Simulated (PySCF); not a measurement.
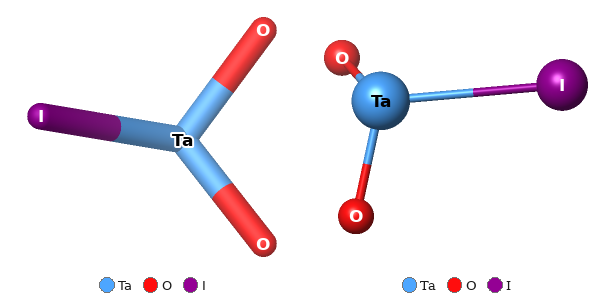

The same structure drawn twice, from different directions.

Charge 0, singlet. The geometry was computed by an optimisation with PBE/def2-SVP with core potentials.

Description:

It has 4 atoms: 1 tantalum, 1 iodine and 2 oxygen (TaIO2). The point group is Cs. Coordination: 1 Ta trigonal pyramidal.

The parts below concern this one geometry. Atoms keep their numbers from picture to picture.

**Electronic properties**

Properties computed with RKS-based PBE, Ta def2-SVP with ECP60, O def2-SVP, I def2-SVP with ECP28; scalar-relativistic core potentials; density fitting (PySCF 2.14.0).

What does the calculation give?

- dipole moment: 5.07 D
- HOMO energy (Kohn–Sham orbital): −6.70 eV
- LUMO energy (Kohn–Sham orbital): −4.62 eV
- HOMO–LUMO gap: 2.08 eV
- mean static polarisability: 69.0 bohr³
- ideal-gas entropy at 298 K (rigid rotor, harmonic): 340.3 J/(mol K)
- harmonic zero-point energy: 16.1 kJ/mol

**Bond orders**

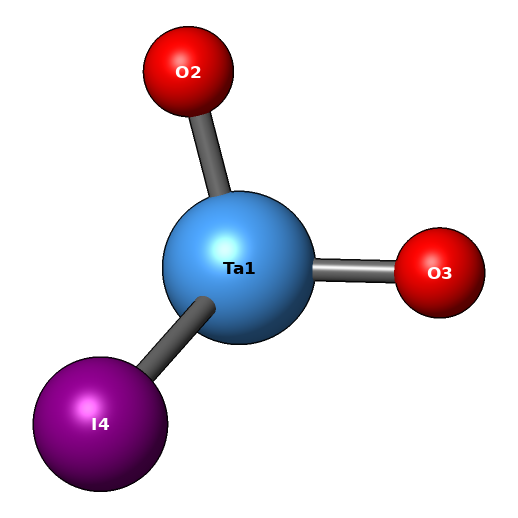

Every bond is drawn as one stick. Level of theory: PBE/def2-SVP, core potentials on I, Ta (PySCF 2.14.0).

List the Mayer bond orders of Ta1–O2, Ta1–I4 (one bond of each equivalent set).

```csv
bond,Mayer order,length (Å)
Ta1–O2,2.30,1.744
Ta1–I4,1.22,2.689
```

**Vibrations**

Harmonic vibrations computed with RKS-based PBE, Ta def2-SVP with ECP60, O def2-SVP, I def2-SVP with ECP28; scalar-relativistic core potentials; density fitting (PySCF 2.14.0) at a stationary point of the same level.

> List the wavenumbers.

6 modes: 143, 145, 205, 335, 912, 958 cm⁻¹.

The search tried a few shapes and spins; others may lie lower.

Run time: the PySCF run behind this (4 atoms in its input) took 60 s of wall time on 4 threads (processor not recorded).
